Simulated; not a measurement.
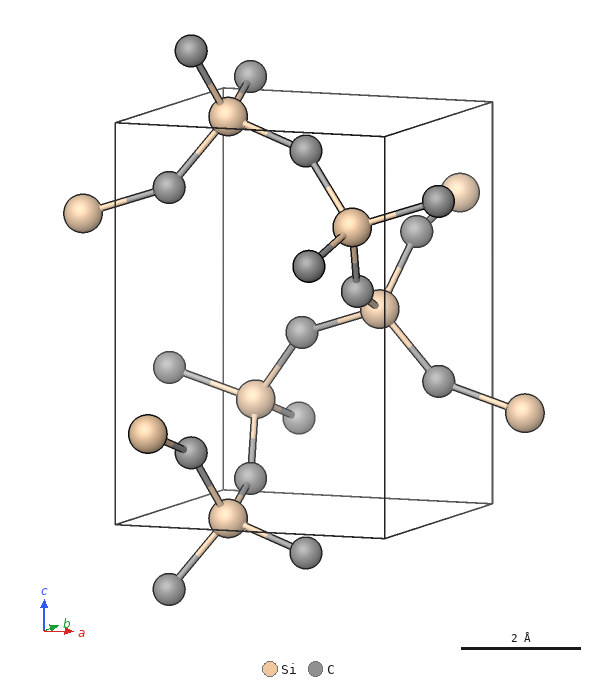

Crystal structure, ball-and-stick style, seen slightly off an axis. The simulation cell is drawn as a box. The bonded neighbours beyond the faces are included.

```
CELL_PARAMETERS angstrom
4.91518 0.00000 0.00000
0.00000 4.91518 0.00000
0.00000 0.00000 6.86961
ATOMIC_POSITIONS crystal
Si 0.29897 0.29897 0.00000
Si 0.20103 0.79897 0.25000
Si 0.70103 0.70103 0.50000
Si 0.79897 0.20103 0.75000
C 0.23989 0.10347 0.17813
C 0.39653 0.73989 0.42813
C 0.76011 0.89653 0.67813
C 0.60347 0.26011 0.92813
C 0.73989 0.39653 0.57187
C 0.89653 0.76011 0.32187
C 0.26011 0.60347 0.07187
C 0.10347 0.23989 0.82187
```

Level of theory: DFT, PAW plane waves, PBE. Settings were E_cut = 420 eV, k-grid 5×5×4, Methfessel-Paxton smearing of 0.03 eV, no spin polarisation. The pressure of the cell is 71 GPa.

### What net charge does each kind of atom have (Bader)?

Si +3.09 e; C -1.55 e.

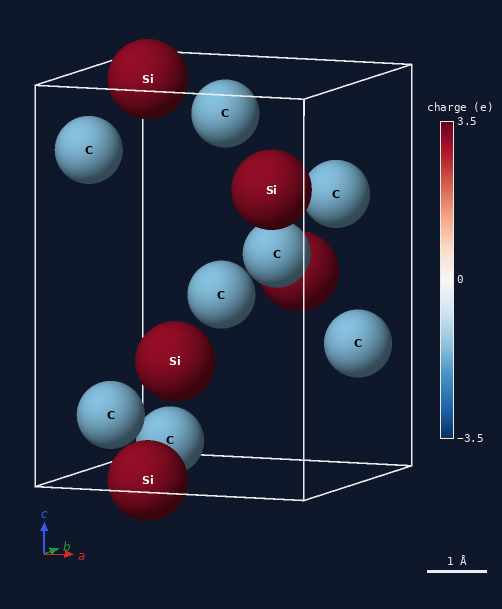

The atoms coloured by those charges.

Shown is a generated cell, made by putting these elements into a known structure type (the compound may or may not exist in this form), as it stood before any relaxation. It went into a calculation with the program.

At this level of theory the cell isn't at rest (compressed, at 71 GPa and force components up to 3.3 eV/Å), so its distances can differ from those at equilibrium, the more so the softer the solid.

Run time: the run behind this (12 atoms in its input) took 2.6 min of wall time on one thread (processor not recorded). The program was a development build.
